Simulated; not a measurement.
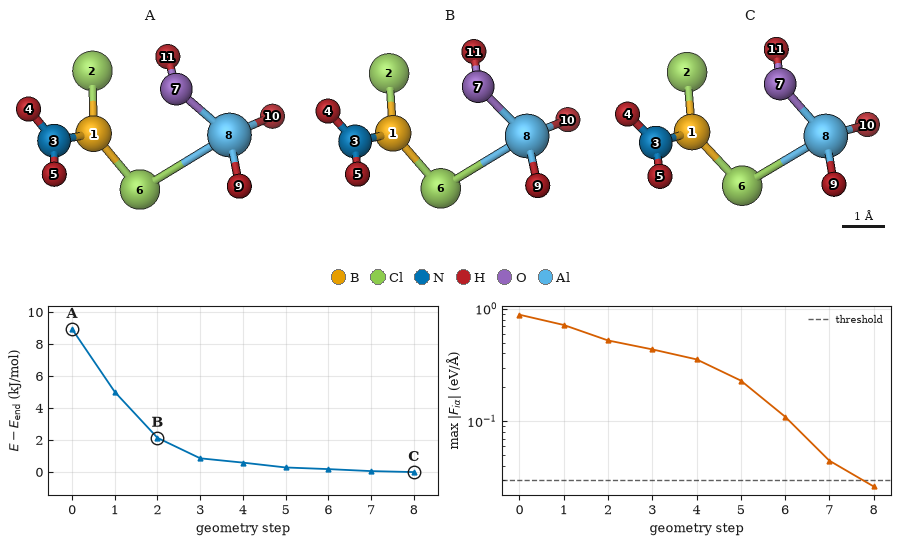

Frames of a relaxation of AlBNH5OCl2, marked on the history of the run. A ball-and-stick model, seen at a tilt.

The run was meant to prepare an end point of a later path (reaction) calculation, from a guessed geometry; whether the relaxed structure still is that end point isn't judged here.

Level of theory: RKS B3LYP-D4/def2-SVP.

The input:
```yaml
crystal:
  periodic: [false, false, false]
  atoms:
    - { symbol: B, position_ang: [0.055543, -0.218565, 0.142183] }
    - { symbol: Cl, position_ang: [0.402451, -0.471324, 1.923332] }
    - { symbol: "N", position_ang: [1.08729, -0.29345, -0.781579] }
    - { symbol: H, position_ang: [2.062783, -0.321934, -0.493674] }
    - { symbol: H, position_ang: [0.939293, -0.126218, -1.770916] }
    - { symbol: Cl, position_ang: [-1.670684, -0.12963, -0.376977] }
    - { symbol: O, position_ang: [-0.040859, 2.346012, 0.627925] }
    - { symbol: Al, position_ang: [-1.738614, 2.62602, 0.32305] }
    - { symbol: H, position_ang: [-2.111263, 3.053903, -1.146749] }
    - { symbol: H, position_ang: [-2.74052, 2.749483, 1.569327] }
    - { symbol: H, position_ang: [0.257281, 2.066103, 1.520877] }
basis:
  gaussian: { orbitals: def2-SVP }
hamiltonian:
  xc: b3lyp
  dispersion: d4
relax:
  f_tol: 0.03
  max_steps: 50
output:
  orbitals: {}
```

Launched with:
```bash
dft run input.yaml --threads 4 --pin off --max-ram 5120MiB --backend cpu --events-out ev --progress --plain --runs-dir out
```

**Describe the path.**

The largest move after the best rigid fit is that of H11, 0.29 Å. By element the largest moves are H 0.29 Å, O 0.16 Å, Cl 0.14 Å, Al 0.09 Å, B 0.08 Å, N 0.07 Å. Near-neighbour distances that change, for instance: Cl6–Al8 2.844 → 2.703 Å, B1–Cl2 1.832 → 1.766 Å, O7–H11 0.982 → 0.962 Å, Al8–H10 1.604 → 1.584 Å. Among the angles between lasting bonds that change: Cl2–B1–N3 119.9° → 123.1°, N3–B1–Cl6 121.5° → 118.4°, Al8–O7–H11 119.9° → 122.4°. After 8 geometry steps the energy has fallen by 8.95 kJ/mol. Largest force component: 0.88 eV/Å at the start, 0.026 eV/Å at the end. From step 0 to 2: H11 moves most (0.23 Å), energy −6.81 kJ/mol. From step 2 to 8: H atoms move most (0.12 Å), energy −2.14 kJ/mol.

```json
{"step": "0", "E − E(0), kJ/mol": "0.00", "largest force component, eV/Å": "0.8842"}
{"step": "1", "E − E(0), kJ/mol": "-3.93", "largest force component, eV/Å": "0.7169"}
{"step": "2", "E − E(0), kJ/mol": "-6.81", "largest force component, eV/Å": "0.5223"}
{"step": "3", "E − E(0), kJ/mol": "-8.08", "largest force component, eV/Å": "0.4350"}
{"step": "4", "E − E(0), kJ/mol": "-8.35", "largest force component, eV/Å": "0.3546"}
{"step": "5", "E − E(0), kJ/mol": "-8.66", "largest force component, eV/Å": "0.2297"}
{"step": "6", "E − E(0), kJ/mol": "-8.76", "largest force component, eV/Å": "0.1098"}
{"step": "7", "E − E(0), kJ/mol": "-8.88", "largest force component, eV/Å": "0.0446"}
{"step": "8", "E − E(0), kJ/mol": "-8.95", "largest force component, eV/Å": "0.0263"}
```

The B3LYP-D4/def2-SVP relaxation behind this (11 atoms in its input) took 24 s of wall time on 4 threads of Arm Neoverse V1, with a peak memory of 0.32 GiB. The host was shared with other jobs. The program was a development build.
